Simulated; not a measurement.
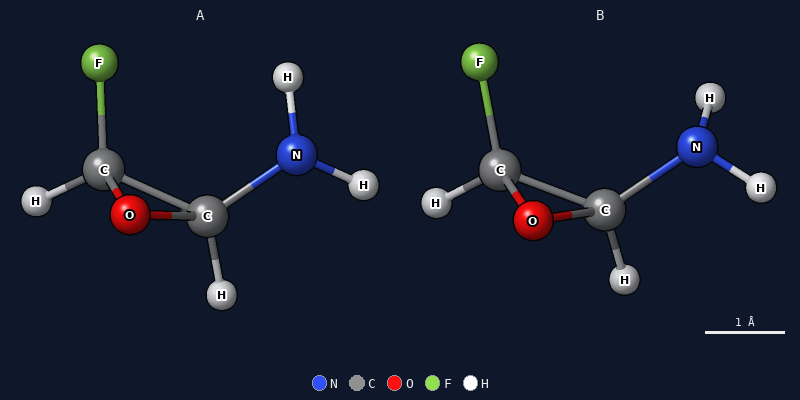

Two geometries of C2H4FNO, drawn at one scale. One is the start of a relaxation, the other its converged end. A ball-and-stick model, seen face on.

Method: RKS PBE0-D4/def2-SVPD. Set-up: no spin polarisation; force threshold 0.015 eV/Å; at most 40 steps.

**Which geometry has the lower energy?**

Structure A is the relaxed one. The run was meant to prepare an end point of a later path (inversion) calculation, from a guessed geometry; whether the relaxed structure still is that end point isn't judged here. The energy falls by 46.8 kJ/mol in 13 accepted moves (15 points after the start). Largest force component: 3.2 eV/Å at the start, 0.0081 eV/Å at the end. The line search rejected the trial steps at points 6, 7 of the run, counted from 0. The largest move after the best rigid fit is that of an H atom, 0.69 Å. Largest moves by element: H 0.69 Å, F 0.31 Å, N 0.14 Å, C 0.10 Å, O 0.09 Å. Near-neighbour distances that change, for instance: C–N 1.458 → 1.392 Å, H–N 1.063 → 1.012 Å, C–F 1.411 → 1.363 Å, H–N 0.968 → 1.008 Å. Bond angles that change, for instance: H–N–H 102.6° → 113.7°, C–N–H 107.0° → 116.0°, O–C–H 119.2° → 112.8°. Among other motions, torsion angles change about C–N by about 50°. The run took 38 s on 2 threads of Intel(R) Xeon(R) Platinum 8488C (Sapphire Rapids) (shared host), peak memory 0.31 GiB.
